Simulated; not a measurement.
# Y (model cell, started as body-centred cubic): a soft mode frozen in

Which phase does Y (model cell, started as body-centred cubic) fall into along its unstable mode, and how much energy does it gain?

Method: DFT LDA, scalar-relativistic, plane waves, PAW; PAW set soft_1.

This is not the structure that Y takes at ambient pressure and room temperature (hexagonal, No. 194); it is a model or a phase of other conditions.

### Step 1. Starting point

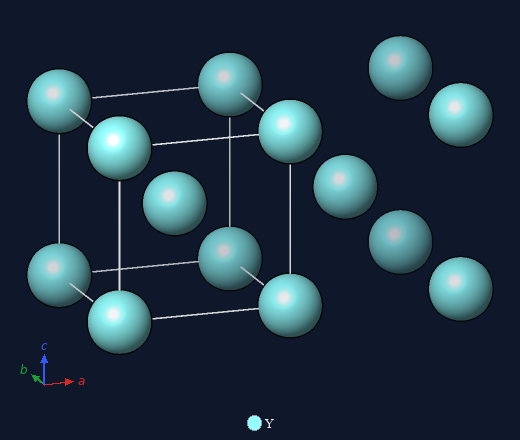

Start, viewed slightly off an axis; yttrium teal. 2×1×1 cells are drawn. This picture shows the conventional cell, with its axes. Some periodic images of atoms are drawn too.

### Step 2. Response at finite wavevector

The cell comes from relaxations at this level that are not shown. Stability and thermal properties need the whole zone. Linear response on a 4×4×4 q mesh gives force constants as far as a supercell of that size would.

The input, input.yaml:

```yaml
crystal:
  lattice:
    - [-1.9548669328, 1.9548669328, 1.9548669328]
    - [1.9548669328, -1.9548669328, 1.9548669328]
    - [1.9548669328, 1.9548669328, -1.9548669328]
  atoms:
    - { symbol: "Y", position: [0.0, 0.0, 0.0] }
kpoints:
  mp_grid: { grid: [16, 16, 16] }
hamiltonian:
  xc: lda
  pseudopotentials: { kind: paw, paw: { folder: soft_1 }, xc_functional: pbe }
scf:
  occupations: { method: methfessel_paxton, width: 0.2 }
output:
  eigenvalues: true
phonons:
  method: dfpt
  qmesh: [4, 4, 4]
  temperatures: { t_max: 1000, t_step: 50 }
  qpath:
    path:
      - [[0.0, 0.0, 0.0], [0.5, -0.5, 0.5], [0.0, 0.0, 0.5], [0.0, 0.0, 0.0], [0.25, 0.25, 0.25], [0.5, -0.5, 0.5]]
      - [[0.25, 0.25, 0.25], [0.0, 0.0, 0.5]]
    npoints: 10
```

On the command line:

```
dft run input.yaml --threads 8 --pin off --max-ram 16384MiB --backend cpu --events-out ev --progress --plain --runs-dir out
```

Numbers of over 12 decimals in the logs are rounded to 6 here.

Log:

```text
Engine: dft, x86_64-unknown-linux-gnu
Pseudopotentials: kind: paw
Pseudopotential: Y, paw, valence charge 11, recommended cutoff 420 eV (normal), soft_1/Y.paw
Functional definition: SPW92
  exchange = slater_x
  correlation = pw_c
Crystal: 1 atoms, lattice volume = 29.882 Å³
Basis set: ecut = 420 eV, 603 PW (Γ), exchange–correlation on 48×48×48 points (8 copies of the dense FFT grid, shifted against one another)
Bands: 10, of which v1, the nominal top of the filled ones, is band 6 counted from 1 (5 counted from 0)
Symmetry: 48 space group operations
k-points: 145 of 4096
Non-local potential: Y, projectors of the file, l = 0: 3, l = 1: 2, l = 2: 2, l = 3: 1
PAW form: soft (Blöchl's): semilocal exchange-correlation on the pseudo side does not see the compensation charge
PAW frozen core: Y, regenerated for the run's functional, and the local potential with it (the file was generated under x = pbe(κ = 0.804, μ = 0.219515), c = pbe(β = 0.066725))
PAW one-centre angular grid: Y, 590 points (default); XC on 64 Gauss nodes
Initial density: superposition of atomic densities (chi_scale 0.1, normalization cell)
Initial wavefunctions: pseudopotential atomic-orbital guess
Functional: x = slater, c = lda
SCF iter   1: F=—  HF=-3745.472642 eV  |F-HF|=—  |Δ(HF+E_count)|=         —  Δρ=1.33e-2  dr2=7.89e-2  ethr=3.10e-3  ⟨swp⟩=4.9  Hψ=8152  notcnv=0
preconditioner: auto → Kerker (q_TF=auto, 2.310 Å⁻¹)  [metal: Δε(μ)=0.022 eV  Ē_g=4.710 eV  σ=0.200 eV  W_gap=0.09  n_scr=12 (ndim 8)  ℏωp=11.8 eV  f_vac=0.000  D(μ)=2.51/eV (n_scr^D=18)]
SCF iter   2: F=—  HF=-3745.455353 eV  |F-HF|=—  |Δ(HF+E_count)|=   1.73e-2  S|Δr|=    0.00e0  Δρ=8.39e-3  dr2=3.17e-2  ethr=7.18e-4  ⟨swp⟩=1.0  Hψ=2610  notcnv=0
SCF iter   3: F=—  HF=-3745.444501 eV  |F-HF|=—  |Δ(HF+E_count)|=   1.09e-2  S|Δr|=    0.00e0  Δρ=1.01e-3  dr2=2.59e-4  ethr=2.88e-4  ⟨swp⟩=2.6  Hψ=2160  notcnv=0
SCF iter   4: F=—  HF=-3745.444504 eV  |F-HF|=—  |Δ(HF+E_count)|=   2.50e-6  S|Δr|=    0.00e0  Δρ=1.75e-4  dr2=5.65e-6  ethr=2.36e-6  ⟨swp⟩=1.6  Hψ=1632  notcnv=0
SCF iter   5: F=—  HF=-3745.444504 eV  |F-HF|=—  |Δ(HF+E_count)|=   3.42e-7  S|Δr|=    0.00e0  Δρ=2.85e-5  dr2=1.11e-7  ethr=5.14e-8  ⟨swp⟩=2.1  Hψ=2255  notcnv=0
SCF iter   6: F=—  HF=-3745.444504 eV  |F-HF|=—  |Δ(HF+E_count)|=   1.12e-8  S|Δr|=    0.00e0  Δρ=2.50e-6  dr2=7.58e-10  ethr=1.01e-9  ⟨swp⟩=1.8  Hψ=1750  notcnv=0
SCF iter   7: F=—  HF=-3745.444504 eV  |F-HF|=—  |Δ(HF+E_count)|=  6.17e-10  S|Δr|=    0.00e0  Δρ=5.34e-7  dr2=5.08e-11  ethr=6.89e-12  ⟨swp⟩=2.2  Hψ=1953  notcnv=0
SCF iter   8: F=-3745.444504 eV  HF=-3745.444504 eV  |F-HF|=1.36e-12  |Δ(HF+E_count)|=  1.68e-11  S|Δr|=    0.00e0  Δρ=6.12e-8  dr2=5.43e-13  ethr=1.00e-12  ⟨swp⟩=5.4  Hψ=5095  notcnv=0
the search or the solves at the SCF's close seem to have found levels that the self-consistency loop had missed (the run counts 1). By its estimate they hold under 1e-12 electrons; where the run keeps them, the occupations were computed again with them
SCF 1 converged in 8 iterations: F = -3745.444504 eV  dr2 = 5.43e-13
  greatest PAW one-centre occupation: 0.992 electrons in one spin orbital (limit 2), on the Y atom at site 0 (counted from 0), in its partial waves of l = 0
NSCF: frozen V_eff on 145 k-points
NSCF: frozen V_eff on 349 k-points
DFPT response loops at q = (0, 0, 0) (fractional): preconditioner auto → Kerker (q_TF=auto, 2.310 Å⁻¹) (partly filled bands, converged f_vac=0.000); β = 1.00, the filter's whole step (`scf.mixing.beta` (0.50) is not read by the response loops under this deck's `scf.mixing.preconditioner`; to damp them name `kerker` or `kerker_dos`, under which they read `scf.mixing.beta`, and type it under 1.00, their step now; both keys bind the ground state too); Broyden in place of MSR1
NSCF: frozen V_eff on 4352 k-points
DFPT response loops at q = (0, 0, 0.25) (fractional): mixed as the last ones told, above
NSCF: frozen V_eff on 2196 k-points
DFPT response loops at q = (0, 0, -0.5) (fractional): mixed as the last ones told, above
NSCF: frozen V_eff on 8192 k-points
DFPT response loops at q = (0, 0.25, 0.25) (fractional): mixed as the last ones told, above
NSCF: frozen V_eff on 1178 k-points
DFPT response loops at q = (0.25, 0.25, 0.25) (fractional): mixed as the last ones told, above
NSCF: frozen V_eff on 2320 k-points
DFPT response loops at q = (0.25, 0.25, -0.25) (fractional): mixed as the last ones told, above
NSCF: frozen V_eff on 4352 k-points
DFPT response loops at q = (0.25, -0.5, -0.5) (fractional): mixed as the last ones told, above
NSCF: frozen V_eff on 698 k-points
DFPT response loops at q = (-0.5, -0.5, -0.5) (fractional): mixed as the last ones told, above
SCF converged after 8 iterations
Stability not checked: this state was not tested for a lower state beside it, because cold or Methfessel-Paxton smearing, or corrected tetrahedra, fill the levels in a way that the test cannot read (fill_not_monotonic; see scf.lower_state_search)
Free energy (F): -3745.444504 eV
Harris-Foulkes:  -3745.444504 eV  (|F-HF|=1.36e-12)
Internal energy: -3745.441793 eV  (E = F + TS)
E sigma→0 (E₀):  -3745.443826 eV
Entropy (-TS):   -0.002711 eV (-2.711 meV/atom)
Fermi energy:    10.366666 eV
--- Per-component energies (eV) ---
  E_band       = -109.664880
  E_kinetic    = 317.205133
  E_local      = -571.235953  (includes V_loc(G=0)·N_el)
  E_nonlocal   = 31.099520
  E_hartree    = 180.036955
  E_xc         = -177.109322
  E_vxc        = -205.151169  (∫ρ·V_xc dr)
  E_paw        = -2714.862891  (= ΣΔE_a)
  E_vpaw       = -41.656344  (= ΣTr[D̂ρ^β])
  E_aug_tail   = 0.000022  (compensation charges beyond the density's cutoff)
  E_ewald      = -810.904843
  E_core_change = 0.329585  (= ΣΔE_core)
  E_smearing   = -0.002711  (= −TS)
  E_closure    = -0.000000  (closes the sum)
  Σ components = -3745.444504   (vs F -3745.444504, Δ=0.00e0)
--- Band table (eV; the first three rows and the last of 145) ---
  k-point 0: bands = ["-32.1116", "-11.7718", "-11.7718", "-11.7718", "5.4576", "12.0649", "12.0649", "12.0649", "14.2320", "14.2320"]
  k-point 1: bands = ["-32.1077", "-11.8030", "-11.7813", "-11.7720", "5.5711", "11.9800", "12.0295", "12.1759", "14.0930", "14.2281"]
  k-point 2: bands = ["-32.0966", "-11.8907", "-11.8081", "-11.7726", "5.8987", "11.7532", "11.8804", "12.5050", "13.8436", "14.2274"]
  k-point 144: bands = ["-31.9339", "-12.2956", "-12.2956", "-12.2956", "8.6650", "8.6650", "16.1657", "16.1657", "16.1657", "16.4116"]
--- Phonons (Γ-DFPT): 1 representative perturbation + reference (Σ response iterations 3) ---
  ASR residual: 1.759e-6 → 0.000e0 eV/Å²; symmetrization residual: 6.442e-13 eV/Å²
  ASR residual per site (eV/Å²): 1.76e-6
  Γ frequencies (cm⁻¹): 0.00 0.00 0.00
--- Phonons (arbitrary-q DFPT): 8 irreducible q on the 4×4×4 mesh ---
  q = [0.0000, 0.0000, 0.0000] (star 1, of the zone-centre solve; hermiticity 1.51e-8, symmetrization 3.66e-7): -0.00 -0.00 0.00
  q = [0.0000, 0.0000, 0.2500] (star 12, 2 solved perturbations in 3336 linear systems a pass and spin channel, the states on 2176 of 4096 k-point pairs; hermiticity 7.05e-14, symmetrization 4.46e-13): -61.49 57.50 89.04
  q = [0.0000, 0.0000, -0.5000] (star 6, 2 solved perturbations in 1719 linear systems a pass and spin channel, the states on 1098 of 4096 k-point pairs; hermiticity 3.27e-8, symmetrization 1.76e-8): -79.51 76.51 125.25
  q = [0.0000, 0.2500, 0.2500] (star 24, 2 solved perturbations in 6272 linear systems a pass and spin channel, the states on 4096 of 4096 k-point pairs; hermiticity 4.36e-6, symmetrization 2.20e-13): -71.27 86.27 123.36
  q = [0.2500, 0.2500, 0.2500] (star 2, 1 solved perturbation on 589 of 4096 k-point pairs; hermiticity 1.31e-13, symmetrization 1.60e-13): 92.75 92.75 92.75
  q = [0.2500, 0.2500, -0.2500] (star 6, 2 solved perturbations in 1808 linear systems a pass and spin channel, the states on 1160 of 4096 k-point pairs; hermiticity 2.52e-13, symmetrization 3.07e-13): 53.10 73.98 73.98
  q = [0.2500, -0.5000, -0.5000] (star 12, 2 solved perturbations in 3336 linear systems a pass and spin channel, the states on 2176 of 4096 k-point pairs; hermiticity 4.29e-8, symmetrization 2.17e-8): 61.74 103.44 138.37
  q = [-0.5000, -0.5000, -0.5000] (star 1, 1 solved perturbation on 349 of 4096 k-point pairs; hermiticity 1.39e-8, symmetrization 6.97e-9): 138.04 138.04 138.04
  sum rule: each row above includes the acoustic sum rule's correction from the zone centre's row sums; it moved no ω² by more than (0.07 cm⁻¹)²
  mesh force constants: q→R imaginary residual 0.00e0; ASR residual 1.759e-6 → 0.000e0 eV/Å²; symmetrization residual 8.882e-16 eV/Å²
  interpolated dispersion: 62 rows × 3 modes
  density of states and harmonic sums: on the 24×24×24 q-mesh, interpolated from the force constants of a 4×4×4 supercell (no non-analytic term)
  largest difference from the sums on the solved wave vectors: F 1.76e-2 eV, S 2.76e-5 and C_V 9.95e-6 eV/K
  zero-point energy: 0.012865 eV/cell   skipped modes (ω ≤ 0): 322, of them read as no rigid motion or as one in doubt: 319 (8.184e-1 modes/cell left out, lowest -79.51 cm⁻¹)   left out of the sums: 2.73e-1 of the cell's modes: C_V's classical limit lies that fraction below 3 k_B per atom; for a crystal, a wire or a layer, F and S can be off by more, and a phonons.interpolated_qmesh denser along its periods is the remedy for the sampling
```

The job ended after 75 s (8 threads of Intel Xeon at 2.70GHz, shared host; peak memory 2.6 GiB; 7.4 min of CPU time).

Reading the cycles: dr2 is the Hartree energy of the density residual (eV), the measure of convergence; HF is the Harris–Foulkes estimate of the energy, which meets the free energy F at convergence.

This step gave:

```
volume per atom                                         : 29.88 Å³
gap on the k-mesh                                       : 0 eV
sum-rule residual before enforcement                    : 1.76e-6 eV/Å²
lowest frequency on the path                            : -79.51 cm⁻¹
highest frequency on the path or at a solved wavevector : 140.6 cm⁻¹
lowest mode on the q mesh (acoustic modes at Γ apart)   : -79.51 cm⁻¹
```

Frequencies (cm⁻¹) solved at each irreducible wavevector; negative means imaginary. Frequencies by wavevector, by row:

```
q in reciprocal lattice units  star  mode 1  mode 2  mode 3
                        0 0 0     1       0       0       0
                     0 0 0.25    12   -61.5    57.5      89
                     0 0 -0.5     6   -79.5    76.5   125.2
                  0 0.25 0.25    24   -71.3    86.3   123.4
               0.25 0.25 0.25     2    92.8    92.8    92.8
              0.25 0.25 -0.25     6    53.1      74      74
               0.25 -0.5 -0.5    12    61.7   103.4   138.4
               -0.5 -0.5 -0.5     1     138     138     138
```

Interpolated from a 4×4×4 q mesh. Phonon branches along the path, in cm⁻¹:

```
    point  branch 1  branch 2  branch 3
        Γ         0         0         0
        H       138       138       138
        N       -80        76       125
        Γ         0         0         0
        P        93        93        93
        H       138       138       138
jump to P        93        93        93
        N       -80        76       125
```

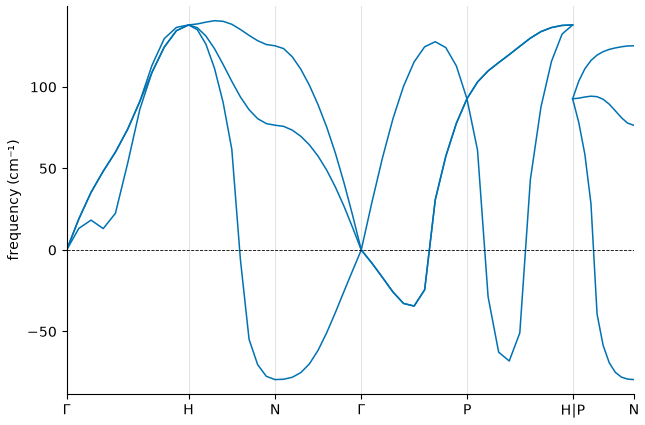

Phonon branches along the path.

Symmetry leaves 8 wavevectors to solve. The lowest mode among them, the acoustic zeros apart, lies at q = (0, 0, -0.5) and is imaginary, 79.5i cm⁻¹, so the energy falls along it.

### Step 3. The mode frozen in, largest atomic shift 0 Å

The mode followed lies at q = (0, 0, -0.5) with frequency 79.5i cm⁻¹, the softest among the wavevectors solved. At small amplitude the distorted cell has space group no. 63 by a symmetry search on the positions. The undistorted cell that holds it gives the zero of energy on the same k mesh.

System of this step: Y (model cell, started as body-centred cubic). It takes space group Im-3m (No. 229, cubic). The conventional cell has a = 3.910 Å, b = 3.910 Å, c = 3.910 Å, α = 90.00°, β = 90.00°, γ = 90.00°. Nearest to Y lie 8 Y at 3.39 Å.

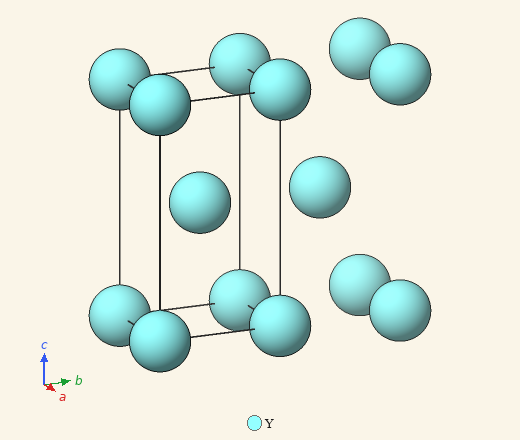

The cell of this step (yttrium teal). 1×2×1 cells are drawn. Some periodic images of atoms are drawn too.

input.yaml, the sections that differ from step 2:

```yaml
crystal:
  lattice:
    - [-1.9548669328, 1.9548669328, 1.9548669328]
    - [1.9548669328, -1.9548669328, 1.9548669328]
    - [3.9097338656, 3.9097338656, 0.0]
  atoms:
    - { symbol: "Y", position: [0.0, 0.0, 0.0] }
    - { symbol: "Y", position: [0.5, 0.5, 0.5] }
kpoints:
  mp_grid: { grid: [14, 14, 8] }
output:
  forces: true
  stress: true
  eigenvalues: true
# hamiltonian, scf: as in step 2
# phonons: removed
```

Log:

```text
[...]
Crystal: 2 atoms, lattice volume = 59.764 Å³
Basis set: ecut = 420 eV, 1193 PW (Γ)
Bands: 15, of which v1, the nominal top of the filled ones, is band 11 counted from 1 (10 counted from 0)
Symmetry: 16 space group operations
[...]
k-points: 285 of 1568
[...]
--- Band table (eV; the first three rows and the last of 285) ---
  k-point 0: bands = [... 7 lower, -11.7715, 5.4577, 8.2103, 10.4226, 11.4881, 12.0647, 12.0650, 12.0650]
  k-point 1: bands = [... 7 lower, -11.7717, 5.5711, 8.1693, 10.4707, 11.3257, 11.9801, 12.0296, 12.1757]
  k-point 2: bands = [... 7 lower, -11.7723, 5.8987, 7.9894, 10.6121, 11.0526, 11.7533, 11.8804, 12.5049]
  k-point 284: bands = [... 7 lower, -12.0440, 9.1744, 9.1744, 9.7670, 9.7670, 12.1301, 12.1301, 12.4855]
[key lines of the parts left out:]
SCF converged after 6 iterations
Free energy (F): -7490.889125 eV
Fermi energy:    10.367208 eV
P = ⅓ Tr σ = -0.0048 GPa (-0.048 kbar)
```

Wall time 1.9 s (8 threads); peak memory 0.54 GiB.

This step gave:

- pressure: -0.004796 GPa
- energy from the undistorted cell: 0 meV/atom

The run ends at a pressure of 0.00 GPa.

### Step 4. The mode frozen in, largest atomic shift 0.32 Å

The atoms are moved along the unstable eigenvector, the largest shift by 0.32 Å, with the cell fixed.

input.yaml, as its differences from that of step 3:

```diff
@@ -6,4 +6,4 @@
   atoms:
-    - { symbol: "Y", position: [0.0, 0.0, 0.0] }
-    - { symbol: "Y", position: [0.5, 0.5, 0.5] }
+    - { symbol: "Y", position: [-0.0578745709, 0.0578745709, 0.0] }
+    - { symbol: "Y", position: [0.5578745709, 0.4421254291, 0.5] }
 kpoints:
```

Log:

```text
[...]
Crystal: 2 atoms, lattice volume = 59.764 Å³
Basis set: ecut = 420 eV, 1193 PW (Γ)
Bands: 15, of which v1, the nominal top of the filled ones, is band 11 counted from 1 (10 counted from 0)
Symmetry: 8 space group operations
[...]
k-points: 285 of 1568
[...]
--- Band table (eV; the first three rows and the last of 285) ---
  k-point 0: bands = [... 7 lower, -11.7522, 5.4622, 8.2204, 10.5521, 11.5062, 11.7448, 12.3556, 12.5021]
  k-point 1: bands = [... 7 lower, -11.7551, 5.5762, 8.1780, 10.5596, 11.3516, 11.6544, 12.2564, 12.6398]
  k-point 2: bands = [... 7 lower, -11.7635, 5.9054, 7.9968, 10.6015, 11.0779, 11.4271, 11.9700, 13.0232]
  k-point 284: bands = [... 7 lower, -11.9742, 8.7600, 8.7600, 10.1599, 10.1599, 12.1472, 12.1472, 12.5849]
[key lines of the parts left out:]
SCF converged after 6 iterations
Free energy (F): -7490.981478 eV
Fermi energy:    10.297365 eV
P = ⅓ Tr σ = 0.1282 GPa (1.282 kbar)
```

Elapsed: 2 s, on 8 threads; peak memory 0.55 GiB; 11 s of CPU time.

Numbers from this step:

| Quantity | Value |
| --- | --- |
| pressure | 0.1282 GPa |
| energy from the undistorted cell | -46.41 meV/atom |

The energy, extrapolated to zero smearing, is -46.41 meV/atom against the undistorted cell.

The run ends at a pressure of 0.13 GPa, with forces up to 0.0064 eV/Å.

### Step 5. Energy along the mode, all amplitudes (two of the runs are shown above)

An imaginary frequency means negative curvature, so the energy should fall and then rise again as anharmonic terms take over.

Numbers from this step:

| Item | Value |
| --- | --- |
| depth at the lowest point sampled | 46.41 meV/atom |
| largest atomic shift at that point | 0.32 Å |

The energy from the parent by largest atomic shift:

```
largest atomic shift (Å)  energy from the parent (meV/atom)
                   0.000                                  0
                   0.040                              -1.59
                   0.080                              -6.49
                   0.140                              -18.8
                   0.220                              -36.3
                   0.320                              -46.4
                   0.450                              -29.6
                   0.600                               33.8
```

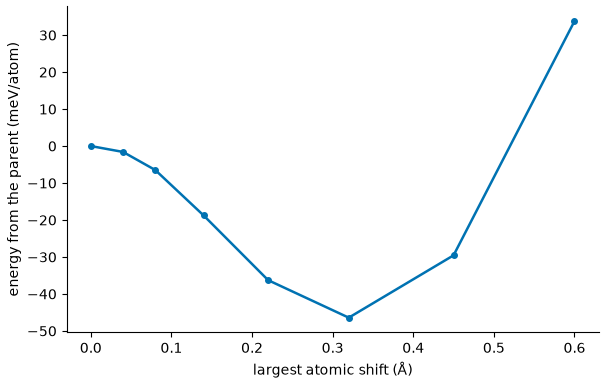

Energy from the parent against largest atomic shift.

Displacement at unit largest shift by atom:

```
atom   x (Å)   y (Å)  z (Å)   size
  Y1   0.707  -0.707  0.000  1.000
  Y2  -0.707   0.707  0.000  1.000
```

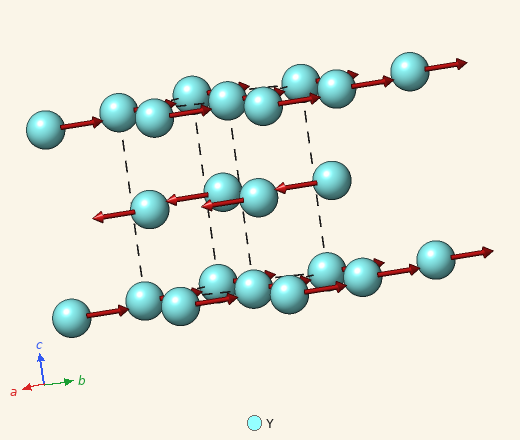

Displacement at unit largest shift as arrows, the longest 1.000 Å. 2×2×1 cells are drawn. Some periodic images of atoms are drawn too.

The lowest of the steps tried is at 0.32 Å, 46.4 meV/atom below the parent; the bottom of the well need not coincide with a step.

(Part 1 of 2 ends here.)

[Logs are printed without paths, hosts, clocks, repeated set-up lines and the standing remarks that a program may print on its own settings, such as how far it seeks lower states.]

[Hosts, paths, dates, database ids (printed as entryN), source tags and the programs' standing remarks are cut or masked in the printed files.]
